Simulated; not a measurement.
# ZrSeS (1T monolayer (Janus)): the gap up the ladder of methods, part 2 of 2

Wanted: a ladder of band gaps for ZrSeS (1T monolayer (Janus)), cheapest first.

Density functionals, hybrids and G0W0, plane waves, PAW. Known limits of the many-body steps: not at the basis limit; coarse mesh for a sheet; no spin-orbit coupling.

So far. Step 5 (HSE06 on the 6×6×1 mesh): The gap stands +0.72 eV against PBE. Step 6 (PBE0 on the 6×6×1 mesh): The gap stands +1.38 eV against PBE.

In doubt: masses and optical values from hybrid runs of this build are listed as unsure (step 8), which bears on the screening that GW takes from such a start.

### 7. G0W0@PBE, 6×6×1 mesh, 688 empty bands, screening to 90 eV, PAW set soft_1 files

G0W0 replaces the xc potential by the self-energy, built once from these orbitals. Only a window of levels is corrected, while the sums run over the empty bands that the input names. This step takes PAW set soft_1 files.

This step: G0W0 on PBE, plane waves, PAW; PAW set soft_1.

The input, input.yaml:

```yaml
crystal:
  lattice:
    - [3.7477856942, 0.0, 0.0]
    - [-1.8738928471, 3.2456776191, 0.0]
    - [0.0, 0.0, 29.2]
  atoms:
    - { symbol: Zr, position: [0.0, 0.0, 0.504270718] }
    - { symbol: S, position: [0.3333333333, 0.6666666667, 0.551681759] }
    - { symbol: Se, position: [0.6666666667, 0.3333333333, 0.448318241] }
  periodic: [true, true, false]
kpoints:
  mp_grid: { grid: [6, 6, 1] }
hamiltonian:
  xc: pbe
  pseudopotentials: { kind: paw, paw: { folder: soft_1 } }
scf:
  occupations: { method: fixed }
  convergence: { dr2_threshold: 1.0e-10 }
gw:
  n_empty_bands: 688
  ecut_chi: 90.0
  qp_bands: [v2, c2]
  qp_kpoints: band_edges
  screening: { model: contour_deformation }
```

Run with:

```bash
> dft run input.yaml --threads 4 --pin off --max-ram 17510MiB --backend cpu --events-out ev --progress --plain --runs-dir out
```

Numbers of over 12 decimals in the logs are rounded to 6 here.

Output:

```text
[...]
Crystal: 3 atoms, lattice volume = 355.192 Å³
Basis set: ecut = 420 eV, 6973 PW (Γ)
Bands: 21, of which v1, the nominal top of the filled ones, is band 17 counted from 1 (16 counted from 0)
Symmetry: 6 space group operations
[...]
k-points: 7 of 36 (time reversal used)
[...]
1    19     -3.8893   -10.9638    -4.8999   -16.4309  0.6683    -3.2986    -3.3220  root
[...]
6    16     -7.8175   -17.4679     2.2778   -14.7131  0.6451    -8.3160    -8.2946  root
     6    17     -7.7504   -17.3695     2.5709   -14.2248  0.6576    -8.3509    -8.3242  root
     6    18     -3.9255    -9.9378    -5.3979   -15.9409  0.6745    -3.2908    -3.3202  root
     6    19     -3.3941   -10.7285    -5.2705   -16.5864  0.6576    -2.7805    -2.8066  root
[key lines of the parts left out:]
SCF converged after 13 iterations
Free energy (F): -10559.380080 eV
Fermi energy:    -5.878483 eV
```

The job ended after 11 min (4 threads of Arm Neoverse V1, shared host; peak memory 8.4 GiB).

Numbers from this step:

| Quantity | Value |
| --- | --- |
| bands summed | 705 |
| plane waves in the screening matrix | 651 |
| G0W0 gap on the mesh | 1.723 eV |
| k of the valence top | 0, 0, 0 |
| k of the conduction bottom | 0, -0.5, 0 |
| starting gap on the mesh | 0.7507 eV |
| least direct G0W0 gap on the computed points | 2.337 eV |

The gap on the mesh goes from 0.75 eV to 1.72 eV, a correction of +0.97 eV. Between the two edge states, bare exchange in place of the xc potential would open the gap by 6.51 eV, and correlation takes back 5.54 eV.

### 8. G0W0@HSE06, 6×6×1 mesh, 320 empty bands, screening to 54 eV, PAW set soft_1 files

The same correction from a different start measures what one shot leaves open. Bands and cutoff are not those of the step before, so part of the change comes from them.

This step: G0W0 on HSE06, plane waves, PAW; PAW set soft_1.

input.yaml: that of step 7 with these lines changed.

```diff
@@ -13,3 +13,3 @@
 hamiltonian:
-  xc: pbe
+  xc: hse06
   pseudopotentials: { kind: paw, paw: { folder: soft_1 } }
@@ -17,6 +17,5 @@
   occupations: { method: fixed }
-  convergence: { dr2_threshold: 1.0e-10 }
 gw:
-  n_empty_bands: 688
-  ecut_chi: 90.0
+  n_empty_bands: 320
+  ecut_chi: 54.0
   qp_bands: [v2, c2]
```

Output:

```text
[...]
Crystal: 3 atoms, lattice volume = 355.192 Å³
Basis set: ecut = 420 eV, 6973 PW (Γ)
Bands: 21, of which v1, the nominal top of the filled ones, is band 17 counted from 1 (16 counted from 0)
Symmetry: 6 space group operations
[...]
k-points: 7 of 36 (time reversal used)
[...]
1    18     -4.3988    -9.7972    -4.1174   -14.5116  0.7495    -3.7905    -3.8019  root
     1    19     -3.6042   -10.4317    -4.4416   -15.4775  0.7346    -2.9859    -3.0000  root
[...]
6    16     -8.6020   -17.4732     2.1238   -15.3093  0.7186    -8.6422    -8.6421  root
     6    17     -8.5822   -17.3994     2.3588   -14.9467  0.7244    -8.6764    -8.6761  root
     6    18     -3.5900    -9.5122    -4.7708   -14.8359  0.7366    -3.0259    -3.0372  root
     6    19     -3.0407   -10.3370    -4.6324   -15.5627  0.7263    -2.4321    -2.4474  root
[key lines of the parts left out:]
Free energy (F): -10564.008618 eV
Fermi energy:    -6.446080 eV
```

Elapsed: 6.7 min, on 4 threads; peak memory 5.1 GiB; 25 min of CPU time.

This step gave:

```yaml
bands_summed: 337
plane_waves_in_the_screening_matrix: 311
g0w0_gap_on_the_mesh: 2.072 eV
k_of_the_valence_top: 0, 0, 0
k_of_the_conduction_bottom: 0, -0.5, 0
starting_gap_on_the_mesh: 1.468 eV
least_direct_g0w0_gap_on_the_computed_points: 2.706 eV
```

Against the run with 6×6×1 mesh, 688 empty bands, screening to 90 eV, PAW set soft_1 files on PBE, the gap moves by +0.35 eV, while the start moved by +0.72 eV.

### 9. Gap and cost by level

Times are wall times on 4 threads of Arm Neoverse V1, shared host, good to a factor of about two. G0W0 rows are gaps on the mesh, lowered by the amount that the mesh misses the start's edges, a rough step that assumes the same correction there, and left as they are where G0W0 moved an edge. Each GW time includes its own self-consistent start, and the row with a band path holds that path's cost.

```tsv
level	mesh	empty bands, cutoff	gap (eV)	least direct gap (eV)	time
PBE	6×6×1	-	0.75	1.26	5.2 s
PBE+SOC	9×9×1	-	0.65	1.15	42 s
r2SCAN	9×9×1	-	1.07	1.57	11 s
HSE06	6×6×1	-	1.47	2.06	87 s
PBE0	6×6×1	-	2.13	2.72	87 s
G0W0@PBE	6×6×1	688, 90 eV	1.72	-	11 min
G0W0@HSE06	6×6×1	320, 54 eV	2.07	-	6.7 min
```

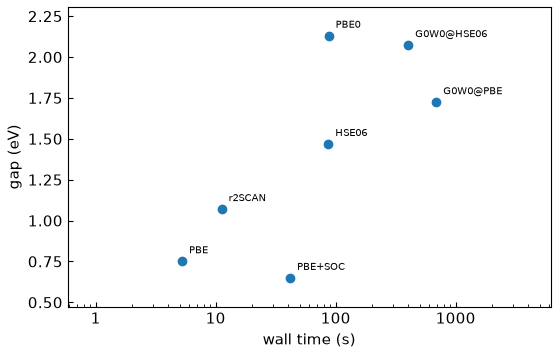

Gap against wall time for each level.

### 10. Outcome

* PBE: 0.75 eV
* PBE+SOC: 0.65 eV
* r2SCAN: 1.07 eV
* HSE06: 1.47 eV
* PBE0: 2.13 eV
* G0W0@PBE: 1.72 eV (705 bands)
* G0W0@HSE06: 2.07 eV (337 bands)
* how G0W0 is read: gap on the mesh, lowered by the amount that the mesh misses the start's edges, a rough step that assumes the same correction there
* known limits: not at the basis limit; coarse mesh for a sheet; no spin-orbit coupling

In words: No functional comes within 0.25 eV of G0W0@PBE. Of the functionals, HSE06 lies nearest G0W0@PBE (−0.26 eV), at 0.13 times its time. The G0W0 values span 0.35 eV over their starting points, which themselves span 0.72 eV; the highest and lowest are at different counts of bands, so the spread is not like for like. PBE0 lies 0.66 eV above HSE06, from the long-range exchange that HSE06 screens away. Spin-orbit coupling changes the PBE gap by −0.10 eV; only rows marked SOC hold it. The G0W0 rows differ in bands and cutoff, so their differences hold a basis part of either sign. Bands and cutoff are finite, so the gap is not at the basis limit. The miss can reach some tenths of an eV and take either sign; the mesh is an error of its own. The mesh in the plane is coarse for a sheet; gap and any exciton binding can still move on denser ones.

[Paths, hosts, dates, memory and timing lines, banners, echoed tables and standing remarks are left out of the program output.]

[Logs are printed without paths, hosts, clocks, repeated set-up lines and the standing remarks that a program may print on its own settings, such as how far it seeks lower states.]

[Runs of the session that timed out or met a known fault of the program may be left out.]

[Cells called generated may have been cut or substituted from an entry of the Crystallography Open Database or the Materials Project.]

[Hosts, paths, dates, database ids (printed as entryN), source tags and the programs' standing remarks are cut or masked in the printed files.]
